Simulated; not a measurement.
## Two runs on TaO$_{2}$

System: TaO$_{2}$ (slab, 3 atoms in the cell).
Method of the first run: DFT PBE+D3(BJ), scalar-relativistic, plane waves, PAW, no spin polarisation.

Text and figures count atoms from 1; the logs count them from 0 in places.

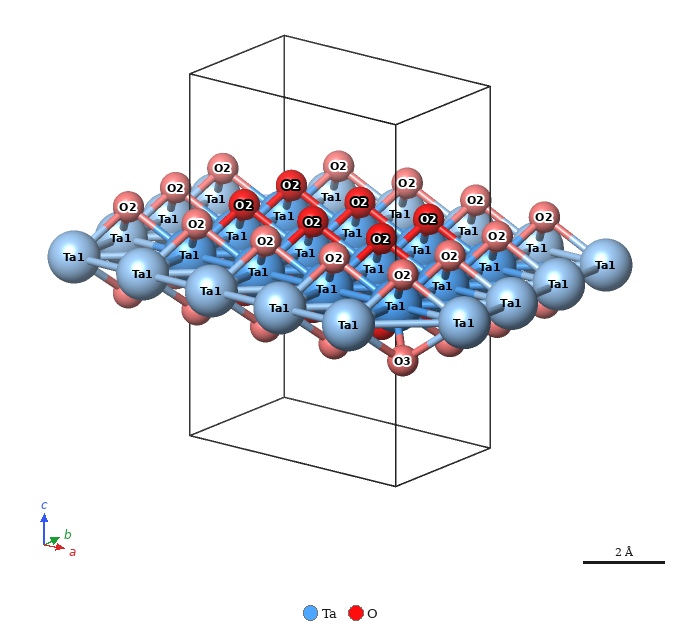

Figure 1. The structure as given in the input (ball-and-stick view of the 3 × 2 repeat of the cell, with the vacuum cut short, seen slightly off an axis; neighbours outside the cell are drawn fainter; atoms are numbered from 1 in the order of the input). Near neighbours in the crystal (not all of them lie inside the picture): Ta has 6 O at 2.00 Å and 6 Ta at 2.91 Å; O has 3 Ta at 2.00 Å.

The input, the first run:
```yaml
crystal:
  lattice:
    - [2.907, 0.0, 0.0]
    - [-1.4535, 2.5175358488, 0.0]
    - [0.0, 0.0, 32.0]
  atoms:
    - { symbol: Ta, position: [0.0, 0.0, 0.5] }
    - { symbol: O, position: [0.3333333333, 0.6666666667, 0.53409375] }
    - { symbol: O, position: [0.3333333333, 0.6666666667, 0.46590625] }
  periodic: [true, true, false]
basis:
  ecutwfc: 420
kpoints:
  mp_grid: { grid: [18, 18, 1] }
hamiltonian:
  xc: pbe
  dispersion: d3bj
scf:
  occupations: { method: gaussian, width: 0.1 }
output:
  forces: true
  stress: true
  eigenvalues: true
```

Launched with:
```bash
dft run input.yaml --threads 1 --pin off --max-ram 3072MiB --backend cpu --events-out ev --progress --plain --runs-dir out
```

Hardware: 1 thread of Intel Xeon (Granite Rapids), 32 GiB of memory available, shared host.

Output, shortened to warnings, some set-up lines, iterations and results (the first run):
```
Basis set: ecut = 420 eV, 4547 PW (Γ), exchange–correlation on 40×40×432 points (8 copies of the dense FFT grid, shifted against one another)
Symmetry: 12 space group operations
k-points: 37 of 324 (time reversal used)
Initial density: superposition of atomic densities (neutral atoms: chi_scale 0, normalization atom), corrected by the library's trained network
[...]
SCF iter   1: F=—  HF=-11069.080431 eV  |F-HF|=—  |Δ(HF+E_count)|=         —  Δρ=2.92e-3  dr2=1.08e-2  ethr=1.77e-3  ⟨swp⟩=11.8  Hψ=5572  notcnv=0
SCF iter   2: F=—  HF=-11069.081638 eV  |F-HF|=—  |Δ(HF+E_count)|=   1.21e-3  Δρ=9.21e-4  dr2=8.51e-4  ethr=4.33e-5  ⟨swp⟩=3.6  Hψ=1900  notcnv=0  defer=7
SCF iter   3: F=—  HF=-11069.081954 eV  |F-HF|=—  |Δ(HF+E_count)|=   3.16e-4  Δρ=2.59e-4  dr2=9.11e-5  ethr=3.40e-6  ⟨swp⟩=3.5  Hψ=1363  notcnv=0  defer=7
SCF iter   4: F=—  HF=-11069.082089 eV  |F-HF|=—  |Δ(HF+E_count)|=   1.35e-4  Δρ=9.22e-5  dr2=9.41e-6  ethr=3.65e-7  ⟨swp⟩=3.4  Hψ=1309  notcnv=0  defer=7
SCF iter   5: F=—  HF=-11069.082110 eV  |F-HF|=—  |Δ(HF+E_count)|=   2.10e-5  Δρ=3.33e-5  dr2=1.36e-6  ethr=3.76e-8  ⟨swp⟩=3.6  Hψ=1418  notcnv=0  defer=7
SCF iter   6: F=—  HF=-11069.082117 eV  |F-HF|=—  |Δ(HF+E_count)|=   6.76e-6  Δρ=9.53e-6  dr2=1.47e-7  ethr=5.45e-9  ⟨swp⟩=3.4  Hψ=1329  notcnv=0  defer=7
SCF iter   7: F=-11069.082118 eV  HF=-11069.082118 eV  |F-HF|=3.03e-7  |Δ(HF+E_count)|=   1.20e-6  Δρ=3.40e-6  dr2=2.36e-8  ethr=4.00e-10  ⟨swp⟩=15.8  Hψ=4653  notcnv=0
SCF 1 converged in 7 iterations: F = -11069.082118 eV  dr2 = 2.36e-8
SCF converged after 7 iterations
Free energy (F): -11069.082118 eV
Harris-Foulkes:  -11069.082118 eV  (|F-HF|=3.03e-7)
Internal energy: -11069.070973 eV  (E = F + TS)
E sigma→0 (E₀):  -11069.076546 eV
Entropy (-TS):   -0.011145 eV (-3.715 meV/atom)
Fermi energy:    -6.309216 eV
--- Per-component energies (eV) ---
  E_band       = -642.167860
  E_kinetic    = 725.581620
  E_local      = -55123.309059  (includes V_loc(G=0)·N_el)
  E_nonlocal   = 112.369831
  E_hartree    = 27112.404232
  E_xc         = -367.903886
  E_vxc        = -394.815184  (∫ρ·V_xc dr)
  E_paw        = -8714.745633  (= ΣΔE_a)
  E_vpaw       = -186.815131  (= ΣTr[D̂ρ^β])
  E_aug_tail   = 0.005007  (compensation charges beyond the density's cutoff)
  E_ewald      = 25186.975413
  E_disp       = -0.448499  (pairwise vdW)
  E_smearing   = -0.011145  (= −TS)
  E_closure    = -0.000000  (closes the sum)
  Σ components = -11069.082118   (vs F -11069.082118, Δ=0.00e0)
--- Forces (eV/Å), atoms counted from 1 ---
  atom   1  Ta     0.00000000     0.00000000    -0.00000000
  atom   2  O     -0.00000000     0.00000000     3.62167945
  atom   3  O      0.00000000     0.00000000    -3.62167945
  max |Σ_I F_I| component: 8.88e-16 eV/Å
--- 2D stress c σ (N/m, compression-positive) ---
       12.867513      -0.000000       0.000000
        0.000000      12.867513       0.000000
        0.000000       0.000000       0.000000
  P = ½ c Tr σ = 12.8675 N/m
```

The input of the second run differs as follows (lines with − go, lines with + come):
```diff
-    - { symbol: O, position: [0.3333333333, 0.6666666667, 0.53409375] }
-    - { symbol: O, position: [0.3333333333, 0.6666666667, 0.46590625] }
+    - { symbol: O, position: [0.3333333333, 0.6666666667, 0.535046875] }
+    - { symbol: O, position: [0.3333333333, 0.6666666667, 0.464953125] }
```

Predict how the results change.

With the same functional and potentials, the second run lies 61.4 meV per atom lower. The largest force goes from 3.622 to 2.440 eV/Å. The work function goes from 6.31 to 6.48 eV. The SCF takes 6 iterations against 7.

Output, shortened to warnings, some set-up lines, iterations and results (the second run):
```
Basis set: ecut = 420 eV, 4547 PW (Γ), exchange–correlation on 40×40×432 points (8 copies of the dense FFT grid, shifted against one another)
Symmetry: 12 space group operations
k-points: 37 of 324 (time reversal used)
Initial density: superposition of atomic densities (neutral atoms: chi_scale 0, normalization atom), corrected by the library's trained network
[...]
SCF iter   1: F=—  HF=-11069.264477 eV  |F-HF|=—  |Δ(HF+E_count)|=         —  Δρ=2.92e-3  dr2=1.11e-2  ethr=1.77e-3  ⟨swp⟩=11.7  Hψ=5578  notcnv=0
SCF iter   2: F=—  HF=-11069.265614 eV  |F-HF|=—  |Δ(HF+E_count)|=   1.14e-3  Δρ=8.49e-4  dr2=5.41e-4  ethr=4.46e-5  ⟨swp⟩=3.5  Hψ=1838  notcnv=0  defer=8
SCF iter   3: F=—  HF=-11069.266129 eV  |F-HF|=—  |Δ(HF+E_count)|=   5.15e-4  Δρ=2.78e-4  dr2=1.13e-4  ethr=2.16e-6  ⟨swp⟩=3.5  Hψ=1406  notcnv=0  defer=8
SCF iter   4: F=—  HF=-11069.266196 eV  |F-HF|=—  |Δ(HF+E_count)|=   6.73e-5  Δρ=1.10e-4  dr2=1.55e-5  ethr=4.53e-7  ⟨swp⟩=3.3  Hψ=1244  notcnv=0  defer=8
SCF iter   5: F=—  HF=-11069.266317 eV  |F-HF|=—  |Δ(HF+E_count)|=   1.21e-4  Δρ=3.43e-5  dr2=1.63e-6  ethr=6.22e-8  ⟨swp⟩=3.6  Hψ=1438  notcnv=0  defer=8
SCF iter   6: F=-11069.266323 eV  HF=-11069.266322 eV  |F-HF|=1.13e-6  |Δ(HF+E_count)|=   5.49e-6  Δρ=7.19e-6  dr2=4.28e-8  ethr=4.00e-10  ⟨swp⟩=14.4  Hψ=5659  notcnv=0
SCF 1 converged in 6 iterations: F = -11069.266323 eV  dr2 = 4.28e-8
SCF converged after 6 iterations
Free energy (F): -11069.266323 eV
Harris-Foulkes:  -11069.266322 eV  (|F-HF|=1.13e-6)
Internal energy: -11069.253447 eV  (E = F + TS)
E sigma→0 (E₀):  -11069.259885 eV
Entropy (-TS):   -0.012877 eV (-4.292 meV/atom)
Fermi energy:    -6.479020 eV
--- Per-component energies (eV) ---
  E_band       = -643.219205
  E_kinetic    = 723.466012
  E_local      = -54965.514125  (includes V_loc(G=0)·N_el)
  E_nonlocal   = 111.870097
  E_hartree    = 27033.735490
  E_xc         = -367.496558
  E_vxc        = -394.270302  (∫ρ·V_xc dr)
  E_paw        = -8714.262998  (= ΣΔE_a)
  E_vpaw       = -186.253301  (= ΣTr[D̂ρ^β])
  E_aug_tail   = 0.005044  (compensation charges beyond the density's cutoff)
  E_ewald      = 25109.390596
  E_disp       = -0.447003  (pairwise vdW)
  E_smearing   = -0.012877  (= −TS)
  E_closure    = -0.000000  (closes the sum)
  Σ components = -11069.266323   (vs F -11069.266323, Δ=0.00e0)
--- Forces (eV/Å), atoms counted from 1 ---
  atom   1  Ta     0.00000000     0.00000000    -0.00000000
  atom   2  O     -0.00000000     0.00000000     2.43958885
  atom   3  O      0.00000000     0.00000000    -2.43958885
  max |Σ_I F_I| component: 8.88e-16 eV/Å
--- 2D stress c σ (N/m, compression-positive) ---
       10.834791      -0.000000       0.000000
        0.000000      10.834791       0.000000
        0.000000       0.000000       0.000000
  P = ½ c Tr σ = 10.8348 N/m
```

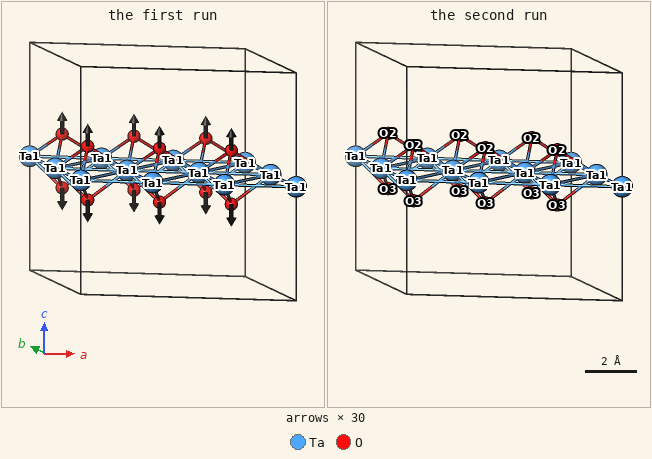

Figure 2. The two input geometries at one scale (ball-and-stick view of the 3 × 2 repeat of the cell, with the vacuum cut short, seen slightly off an axis). The black arrows on the first give the shifts of the atoms relative to the cell, with their mean removed, magnified 30 times. The largest moves, 0.030 Å, are those of O2 and O3. Ta stays in place. (The mean shift of all atoms is removed.) The cell doesn't change. Among the contacts that change: Ta1–O2 2.002 → 2.019 Å.

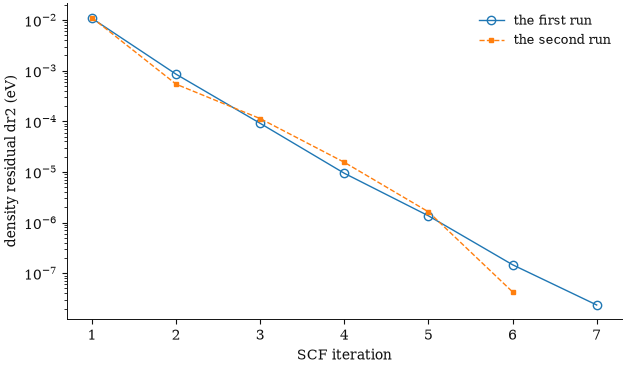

Figure 3. Convergence of the two runs: density residual dr2 against the SCF iteration. The first run takes 7 iterations in all, and the second run takes 6.

The two runs side by side:

```tsv
quantity	the first run	the second run
outcome	converged	converged
free energy per atom (eV)	−3689.6940	−3689.7554
energy per atom, smearing taken to zero (eV)	−3689.6922	−3689.7533
gap on the mesh (eV)	0.00	0.00
work function (eV)	6.31	6.48
largest force (eV/Å)	3.622	2.440
SCF iterations	7	6
irreducible k-points	37	37
plane waves at Γ	4547	4547
wall time (shared host)	8 s	8.2 s
```

For both runs: Spin–orbit coupling is left out, which matters for Ta. The cell holds an odd number of electrons but the run has no spin polarisation, so it comes out as a metal.
